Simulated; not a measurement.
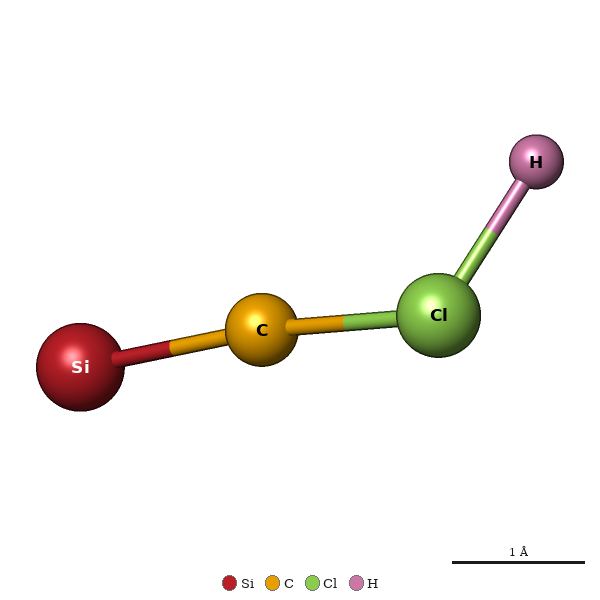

Figure made from data computed with an electronic-structure code.

Rendered structure (ball-and-stick style).

Which formula does it have?

Answer. CHClSi, 4 atoms: 1 carbon, 1 hydrogen, 1 chlorine and 1 silicon.

Count the bonded pairs by element.

Answer. 1 C–Si, 1 C–Cl, 1 Cl–H. Sticks follow a distance rule.

Timing: the run behind this (4 atoms in its input) took 13 s on 2 threads of Arm Neoverse V1. The host was shared, so the time is rough. The program was a development build.
